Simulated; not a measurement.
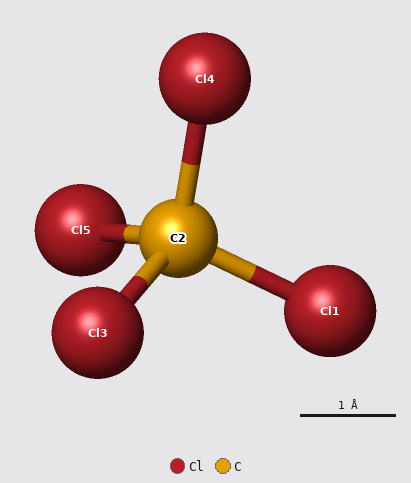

*The starting structure (ball-and-stick view, seen at a tilt; atoms are numbered from 1 in the order of the input).*

Run report: CCl$_{4}$ (charge +1), geometry relaxation

The run: geometry relaxation of CCl$_{4}$ (carbon tetrachloride), charge +1, multiplicity 2. Method and program: HF/STO-3G, UHF.

The geometry was optimised with HF/STO-3G. Figures and captions count atoms from 1; the log counts them from 0 in places.

The input:
```yaml
crystal:
  periodic: [false, false, false]
  atoms:
    - {symbol: Cl, position_ang: [-0.688933, 0.151721, 1.675392]}
    - {symbol: C, position_ang: [-0.000004, -0.000004, -0.000000]}
    - {symbol: Cl, position_ang: [1.487202, -1.044243, 0.048631]}
    - {symbol: Cl, position_ang: [-1.236127, -0.756726, -1.097248]}
    - {symbol: Cl, position_ang: [0.437842, 1.649243, -0.626784]}
basis:
  gaussian:
    orbitals: STO-3G
total_charge: 1
magnetization:
  spin_polarized: true
  initial_magnetization: 1
hamiltonian:
  xc: hf
relax: {}
```

Launch command:
```bash
dft run in.yaml --threads 1 --pin off --max-ram 3480MiB --events-out events.jsonl --progress --plain --runs-dir runs
```

The program's output:
```
The last accepted step is kept in runs//last_step.txt (removed where the run ends without a failure and the disk answers)
Functional definition: HF
  name "HF"
  exchange = exact_x
  correlation = 0
527 factors; integrals over basis functions are off by at most 4.9e-6 eV
mean field evaluation 1: about -50476.2095 eV, gradient 3.2e1 eV
mean field evaluation 2: about -50476.3293 eV, gradient 3.2e1 eV
mean field evaluation 4: about -50483.8786 eV, gradient 1.4e0 eV
mean field evaluation 8: about -50484.2920 eV, gradient 6.7e-1 eV
mean field evaluation 16: about -50484.3620 eV, gradient 2.3e-2 eV
mean field evaluation 32: about -50484.6562 eV, gradient 9.4e-3 eV
mean field evaluation 64: about -50484.6561 eV, gradient 1.4e-3 eV
mean field evaluation 96: about -50483.8293 eV, gradient 2.1e0 eV
mean field evaluation 128: about -50481.6702 eV, gradient 1.2e1 eV
mean field evaluation 160: about -50483.8406 eV, gradient 1.8e0 eV
mean field evaluation 192: about -50484.3542 eV, gradient 3.3e-1 eV
mean field evaluation 224: about -50484.6561 eV, gradient 6.1e-4 eV
mean field evaluation 256: about -50484.3094 eV, gradient 1.2e0 eV
mean field evaluation 288: about -50484.0718 eV, gradient 1.7e0 eV
mean field evaluation 320: about -50484.0723 eV, gradient 1.9e0 eV
mean field -50484.65623620 eV, -1855.2768969514 hartree, gradient 2.1e-10 eV, S^2 0.755738; 7 other end points of the search recorded, 0 dependent functions left out
the calculation of the forces begins
reference -50484.65623620 eV, -1855.2768969514 hartree; 37, 36 occupied and 4, 5 virtual orbitals, 527 factors
WARN: the results are in doubt because the forces break the atoms' symmetry
relax step   1: F+E_penalty+E_count = -50484.65623620 eV  Δ(F+E_penalty+E_count) = +0.000e0 eV  max|allowed force component| = 4.853e0 eV/Å  Δτ_max = 0.0000 Å  (740 SCF iters, accepted)
these checks for a lower state are left out or cut short: starts, cluster_reference, orbital_swaps, neighbouring_geometries, increment
527 factors; integrals over basis functions are off by at most 5.3e-6 eV
mean field evaluation 352: about -50484.9044 eV, gradient 8.2e-5 eV
mean field -50485.04919933 eV, -1855.2913380801 hartree, gradient 8.1e-6 eV, S^2 0.755403; 1 other end points of the search recorded, 0 dependent functions left out
[... from here on the field's lines of each further geometry are left out, up to the last ...]
relax step   2: F+E_penalty+E_count = -50485.04919933 eV  Δ(F+E_penalty+E_count) = -3.930e-1 eV  max|allowed force component| = 2.307e0 eV/Å  Δτ_max = 0.1382 Å  (140 SCF iters, accepted)
relax step   3: F+E_penalty+E_count = -50485.33657577 eV  Δ(F+E_penalty+E_count) = -2.874e-1 eV  max|allowed force component| = 1.119e0 eV/Å  Δτ_max = 0.1189 Å  (97 SCF iters, accepted)
relax step   4: F+E_penalty+E_count = -50485.45911067 eV  Δ(F+E_penalty+E_count) = -1.225e-1 eV  max|allowed force component| = 5.077e-1 eV/Å  Δτ_max = 0.0876 Å  (54 SCF iters, accepted)
relax step   5: F+E_penalty+E_count = -50485.53443746 eV  Δ(F+E_penalty+E_count) = -7.533e-2 eV  max|allowed force component| = 3.255e-1 eV/Å  Δτ_max = 0.1273 Å  (56 SCF iters, accepted)
relax step   6: F+E_penalty+E_count = -50485.58004953 eV  Δ(F+E_penalty+E_count) = -4.561e-2 eV  max|allowed force component| = 3.209e-1 eV/Å  Δτ_max = 0.0958 Å  (51 SCF iters, accepted)
relax step   7: F+E_penalty+E_count = -50485.63727537 eV  Δ(F+E_penalty+E_count) = -5.723e-2 eV  max|allowed force component| = 5.669e-1 eV/Å  Δτ_max = 0.1904 Å  (208 SCF iters, accepted)
relax step   8: F+E_penalty+E_count = -50485.63691372 eV  Δ(F+E_penalty+E_count) = +3.616e-4 eV  max|allowed force component| = 6.140e-1 eV/Å  Δτ_max = 0.0956 Å  (57 SCF iters, rejected (line search))
relax step   9: F+E_penalty+E_count = -50485.67135431 eV  Δ(F+E_penalty+E_count) = -3.408e-2 eV  max|allowed force component| = 2.898e-1 eV/Å  Δτ_max = 0.0477 Å  (59 SCF iters, accepted)
relax step  10: F+E_penalty+E_count = -50485.68629369 eV  Δ(F+E_penalty+E_count) = -1.494e-2 eV  max|allowed force component| = 1.593e-1 eV/Å  Δτ_max = 0.0500 Å  (51 SCF iters, accepted)
relax step  11: F+E_penalty+E_count = -50485.70019377 eV  Δ(F+E_penalty+E_count) = -1.390e-2 eV  max|allowed force component| = 1.068e-1 eV/Å  Δτ_max = 0.0750 Å  (51 SCF iters, accepted)
relax step  12: F+E_penalty+E_count = -50485.71186229 eV  Δ(F+E_penalty+E_count) = -1.167e-2 eV  max|allowed force component| = 4.643e-2 eV/Å  Δτ_max = 0.1125 Å  (50 SCF iters, accepted)
relax step  13: F+E_penalty+E_count = -50485.71626891 eV  Δ(F+E_penalty+E_count) = -4.407e-3 eV  max|allowed force component| = 1.379e-2 eV/Å  Δτ_max = 0.1316 Å  (427 SCF iters, accepted)
relax step  14: F+E_penalty+E_count = -50485.71626846 eV  Δ(F+E_penalty+E_count) = +4.502e-7 eV  max|allowed force component| = 1.467e-2 eV/Å  Δτ_max = 0.0013 Å  (131 SCF iters, rejected (line search))
relax step  15: F+E_penalty+E_count = -50485.71627733 eV  Δ(F+E_penalty+E_count) = -8.428e-6 eV  max|allowed force component| = 1.102e-2 eV/Å  Δτ_max = 0.0006 Å  (90 SCF iters, accepted)
relax step  16: F+E_penalty+E_count = -50485.71637599 eV  Δ(F+E_penalty+E_count) = -9.866e-5 eV  max|allowed force component| = 6.439e-3 eV/Å  Δτ_max = 0.0167 Å  (131 SCF iters, accepted)
the calculation of the forces begins
reference -50485.71639622 eV, -1855.3158571136 hartree; 37, 36 occupied and 4, 5 virtual orbitals, 527 factors
relax step  17: F+E_penalty+E_count = -50485.71639622 eV  Δ(F+E_penalty+E_count) = -2.024e-5 eV  max|allowed force component| = 4.713e-3 eV/Å  Δτ_max = 0.0100 Å  (131 SCF iters, accepted)
527 factors; integrals over basis functions are off by at most 1.2e-5 eV
mean field evaluation 672: about -50485.7164 eV, gradient 4.1e-6 eV
mean field evaluation 704: about -50485.6439 eV, gradient 1.7e-1 eV
mean field evaluation 736: about -50481.8098 eV, gradient 1.6e0 eV
mean field evaluation 768: about -50481.3551 eV, gradient 1.6e0 eV
mean field evaluation 800: about -50485.7164 eV, gradient 4.8e-5 eV
```

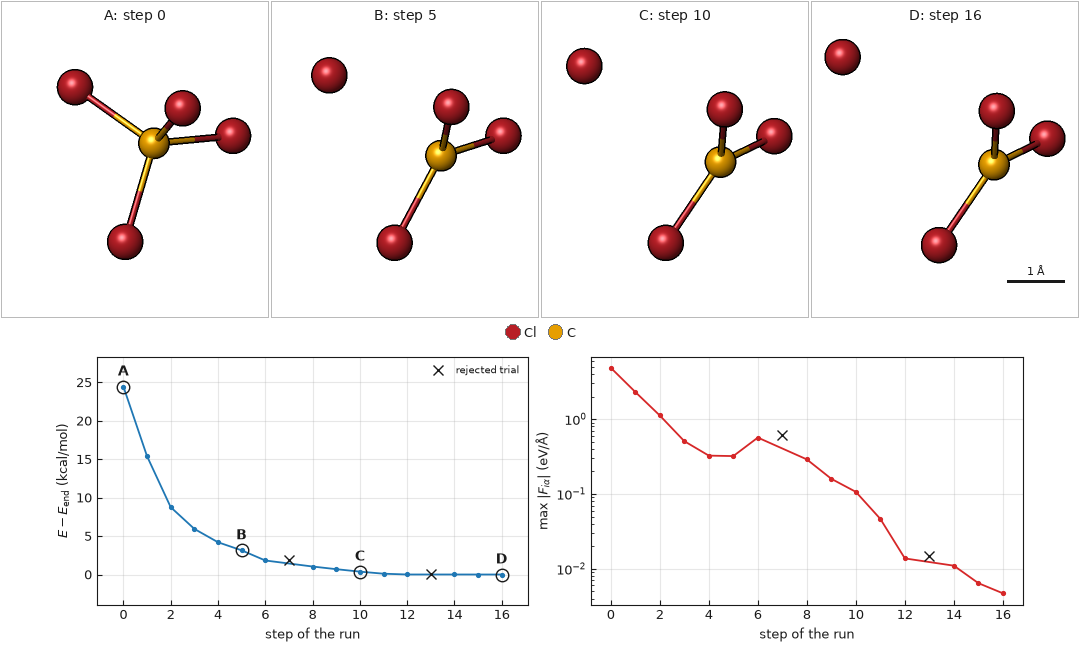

*Frames of the relaxation (ball-and-stick view, seen at a tilt) above the curves, on which the letters mark them (the first geometry is step 0 here and step 1 in the log).*

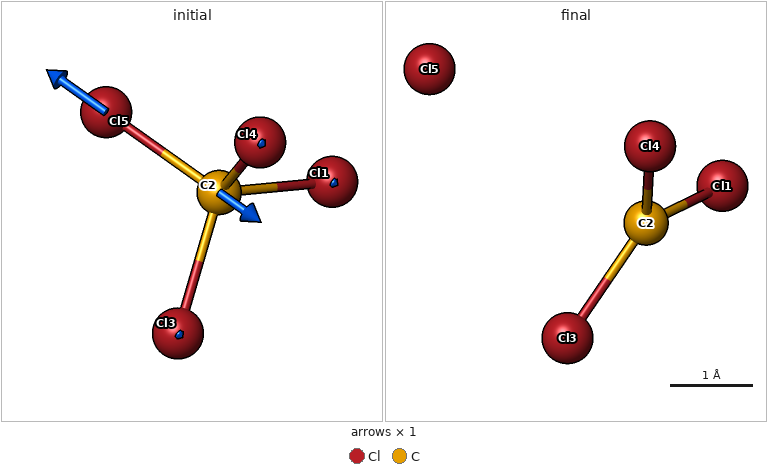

*Before (left) and after (right) the relaxation, at one scale (ball-and-stick view, seen at a tilt). The blue arrows give the displacements, at true length.*

The energy falls by 24.4 kcal/mol in 16 geometry steps. Largest force component: 4.9 eV/Å at the start, 0.0047 eV/Å at the end. The line search rejected the trial steps at points 7, 13 (counted from 0) and went back. Cl5 moves most after the best rigid fit: 0.98 Å. By element the largest moves are Cl 0.98 Å, C 0.69 Å. Among the contacts that change: C2–Cl5 1.818 → 3.485 Å, C2–Cl3 1.818 → 1.721 Å. Bonds break: C2–Cl5 (1.82 → 3.48 Å). Among the angles that change: Cl1–C2–Cl3 109.5° → 120.0°. (Atoms are counted from 1 in the order of the input.)

```
mean field -50485.71639622 eV, -1855.3158571136 hartree, gradient 4.1e-6 eV, S^2 0.750042; 4 other end points of the search recorded, 0 dependent functions left out
the calculation of the forces begins
reference -50485.71639622 eV, -1855.3158571136 hartree; 37, 36 occupied and 4, 5 virtual orbitals, 527 factors
Total energy: -50485.71639622 eV, -1855.3158571136 hartree
Atom 0 at    -0.705310     0.080483     1.717586 Å, force    -0.002359     0.002173     0.004050 eV/Å
Atom 1 at    -0.160273    -0.625821     0.245695 Å, force     0.000900     0.000203     0.001055 eV/Å
Atom 2 at     1.480248    -1.120660     0.083781 Å, force     0.004714    -0.001714    -0.001238 eV/Å
Atom 3 at    -1.262977    -0.863619    -1.054581 Å, force    -0.003610    -0.001315    -0.003863 eV/Å
Atom 4 at     0.648292     2.529609    -0.992490 Å, force     0.000356     0.000652    -0.000004 eV/Å
Dipole moment:    -0.181080    -0.713225     0.282117 e Å
```

Trajectory as extended XYZ (Å, eV, eV/Å), 17 frames, from step=1 to step=17:
```
5
Properties=species:S:1:pos:R:3:forces:R:3 step=1 energy=-50484.65624
Cl   -0.6889    0.1517    1.6754    0.1596   0.4216  -0.3399
C     0.0000    0.0000    0.0000   -0.9545  -4.8531   2.2910
Cl    1.4872   -1.0442    0.0486   -0.0360   0.5291  -0.1937
Cl   -1.2361   -0.7567   -1.0972    0.1588   0.6899  -0.2947
Cl    0.4378    1.6492   -0.6268    0.6721   3.2125  -1.4627
5
Properties=species:S:1:pos:R:3:forces:R:3 step=2 energy=-50485.04920
Cl   -0.6967    0.2106    1.7207    0.3193  -0.4124  -0.6694
C    -0.0119   -0.1180    0.0708   -0.5205  -2.2285   0.9421
Cl    1.5590   -1.0290    0.0345   -0.8053   0.2057   0.1713
Cl   -1.2402   -0.6649   -1.1701    0.5268   0.1279   0.6107
Cl    0.3898    1.6014   -0.6559    0.4797   2.3074  -1.0546
5
Properties=species:S:1:pos:R:3:forces:R:3 step=3 energy=-50485.33658
Cl   -0.6869    0.1618    1.7217    0.2027   0.0102  -0.3184
C    -0.0099   -0.1509    0.0977   -0.5199  -1.1190   0.1272
Cl    1.5302   -1.0567    0.0643   -0.2649   0.2672   0.0312
Cl   -1.2167   -0.6469   -1.1520    0.2351  -0.0569   0.3563
Cl    0.3832    1.6927   -0.7318    0.3470   0.8985  -0.1963
5
Properties=species:S:1:pos:R:3:forces:R:3 step=4 energy=-50485.45911
Cl   -0.6742    0.1561    1.7010   -0.0956   0.1755   0.1992
C    -0.0359   -0.2013    0.1000   -0.3027  -0.5077  -0.0316
Cl    1.5092   -1.0439    0.0688    0.2708  -0.0259  -0.0747
Cl   -1.2200   -0.6822   -1.1305   -0.0795  -0.1051  -0.0291
Cl    0.4209    1.7714   -0.7393    0.2069   0.4632  -0.0638
5
Properties=species:S:1:pos:R:3:forces:R:3 step=5 energy=-50485.53444
Cl   -0.6773    0.1674    1.6959   -0.0320   0.0868  -0.0954
C    -0.0724   -0.2790    0.1084    0.0536  -0.3255   0.3110
Cl    1.5121   -1.0358    0.0592   -0.0230   0.0818  -0.1022
Cl   -1.2397   -0.7378   -1.1160   -0.0326   0.0417  -0.0743
Cl    0.4773    1.8852   -0.7475    0.0340   0.1152  -0.0392
5
Properties=species:S:1:pos:R:3:forces:R:3 step=6 energy=-50485.58005
Cl   -0.6835    0.1695    1.6954    0.0190   0.0452  -0.0385
C    -0.0872   -0.3558    0.1449   -0.1251  -0.3209   0.0687
Cl    1.5134   -1.0378    0.0531   -0.0056   0.0587  -0.0201
Cl   -1.2386   -0.7470   -1.1076    0.0598   0.0475   0.0451
Cl    0.4959    1.9711   -0.7858    0.0519   0.1695  -0.0552
5
Properties=species:S:1:pos:R:3:forces:R:3 step=7 energy=-50485.63728
Cl   -0.6778    0.1875    1.6927    0.0366  -0.4101  -0.3991
C    -0.1443   -0.5299    0.1965    0.5669   0.4129   0.4548
Cl    1.5214   -1.0211    0.0487   -0.5656  -0.0791   0.0511
Cl   -1.2458   -0.7659   -1.1034   -0.1230  -0.2341   0.0076
Cl    0.5465    2.1294   -0.8344    0.0850   0.3104  -0.1144
5
Properties=species:S:1:pos:R:3:forces:R:3 step=8 energy=-50485.63691 accepted=F
Cl   -0.6902    0.1434    1.7012    0.1073   0.1075  -0.3230
C    -0.1179   -0.4426    0.1678    0.0544  -0.6140   0.5242
Cl    1.5031   -1.0620    0.0616   -0.2040   0.2786  -0.0903
Cl   -1.2536   -0.8106   -1.0810    0.0290   0.1826  -0.0954
Cl    0.5585    2.1717   -0.8495    0.0133   0.0453  -0.0155
5
Properties=species:S:1:pos:R:3:forces:R:3 step=9 energy=-50485.67135
Cl   -0.6858    0.1719    1.6905    0.0473  -0.1862  -0.2193
C    -0.1372   -0.5156    0.1956    0.2265   0.0603   0.2587
Cl    1.5110   -1.0354    0.0482   -0.2898  -0.0010   0.0327
Cl   -1.2510   -0.7939   -1.0897   -0.0359  -0.0789   0.0100
Cl    0.5629    2.1730   -0.8445    0.0518   0.2058  -0.0820
5
Properties=species:S:1:pos:R:3:forces:R:3 step=10 energy=-50485.68629
Cl   -0.6895    0.1623    1.6886    0.0257  -0.0932  -0.0703
C    -0.1382   -0.5286    0.2037    0.0323  -0.0162   0.0551
Cl    1.5041   -1.0432    0.0488   -0.1135  -0.0167   0.0337
Cl   -1.2537   -0.8092   -1.0822    0.0178  -0.0331   0.0482
Cl    0.5773    2.2187   -0.8589    0.0378   0.1593  -0.0666
5
Properties=species:S:1:pos:R:3:forces:R:3 step=11 energy=-50485.70019
Cl   -0.6931    0.1481    1.6904    0.0094  -0.0420   0.0143
C    -0.1434   -0.5534    0.2151   -0.0565  -0.0197  -0.0611
Cl    1.4974   -1.0558    0.0529   -0.0141  -0.0291   0.0318
Cl   -1.2569   -0.8257   -1.0744    0.0371  -0.0159   0.0613
Cl    0.5959    2.2868   -0.8840    0.0241   0.1068  -0.0463
5
Properties=species:S:1:pos:R:3:forces:R:3 step=12 energy=-50485.71186
Cl   -0.6974    0.1224    1.6996    0.0019  -0.0165   0.0131
C    -0.1517   -0.5856    0.2276   -0.0272  -0.0067  -0.0314
Cl    1.4900   -1.0797    0.0644    0.0006  -0.0158   0.0141
Cl   -1.2607   -0.8453   -1.0650    0.0147  -0.0073   0.0250
Cl    0.6199    2.3882   -0.9265    0.0100   0.0464  -0.0208
5
Properties=species:S:1:pos:R:3:forces:R:3 step=13 energy=-50485.71627
Cl   -0.7037    0.0898    1.7131   -0.0017  -0.0054  -0.0065
C    -0.1597   -0.6195    0.2417    0.0120   0.0031   0.0138
Cl    1.4821   -1.1115    0.0792   -0.0083  -0.0018  -0.0016
Cl   -1.2644   -0.8651   -1.0554   -0.0030  -0.0018  -0.0027
Cl    0.6458    2.5062   -0.9786    0.0010   0.0059  -0.0030
5
Properties=species:S:1:pos:R:3:forces:R:3 step=14 energy=-50485.71627 accepted=F
Cl   -0.7041    0.0889    1.7134    0.0007   0.0021  -0.0037
C    -0.1592   -0.6183    0.2416    0.0016  -0.0147   0.0130
Cl    1.4818   -1.1124    0.0794   -0.0018   0.0035  -0.0018
Cl   -1.2643   -0.8653   -1.0551   -0.0014   0.0039  -0.0048
Cl    0.6458    2.5071   -0.9793    0.0009   0.0052  -0.0027
5
Properties=species:S:1:pos:R:3:forces:R:3 step=15 energy=-50485.71628
Cl   -0.7039    0.0895    1.7133   -0.0007  -0.0031  -0.0043
C    -0.1596   -0.6193    0.2418    0.0074  -0.0015   0.0110
Cl    1.4820   -1.1118    0.0792   -0.0052  -0.0006  -0.0009
Cl   -1.2643   -0.8651   -1.0553   -0.0024  -0.0004  -0.0029
Cl    0.6458    2.5067   -0.9790    0.0010   0.0057  -0.0029
5
Properties=species:S:1:pos:R:3:forces:R:3 step=16 energy=-50485.71638
Cl   -0.7047    0.0838    1.7159   -0.0031   0.0014   0.0040
C    -0.1600   -0.6235    0.2443    0.0041   0.0007   0.0050
Cl    1.4808   -1.1173    0.0821    0.0043  -0.0027  -0.0015
Cl   -1.2634   -0.8641   -1.0548   -0.0059  -0.0019  -0.0064
Cl    0.6474    2.5210   -0.9874    0.0006   0.0025  -0.0010
5
Properties=species:S:1:pos:R:3:forces:R:3 step=17 energy=-50485.71640
Cl   -0.7053    0.0805    1.7176   -0.0024   0.0022   0.0040
C    -0.1603   -0.6258    0.2457    0.0009   0.0002   0.0011
Cl    1.4802   -1.1207    0.0838    0.0047  -0.0017  -0.0012
Cl   -1.2630   -0.8636   -1.0546   -0.0036  -0.0013  -0.0039
Cl    0.6483    2.5296   -0.9925    0.0004   0.0007   0.0000
```

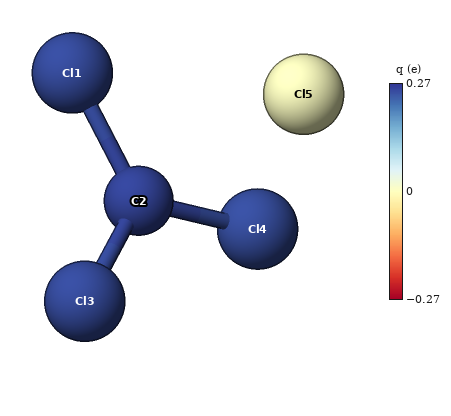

*Mulliken charges, as the colour of each atom (ball-and-stick view, seen at a tilt; atoms are numbered from 1 in the order of the input; Mulliken charges depend strongly on the basis).*

By element: Cl 0.00 to +0.25 and C +0.26 e.

Results in brief:

```json
{"quantity": "outcome", "value": "converged"}
{"quantity": "total energy", "value": "−1855.315857 hartree"}
{"quantity": "basis functions", "value": "41"}
{"quantity": "largest force", "value": "0.005 eV/Å"}
{"quantity": "⟨S²⟩", "value": "0.750"}
{"quantity": "SCF solution under orbital rotations", "value": "stable"}
{"quantity": "hardware", "value": "1 thread of Arm Neoverse V1, 24 GiB of memory available, shared host"}
{"quantity": "wall time", "value": "48 s"}
{"quantity": "peak memory", "value": "0.18 GiB"}
```
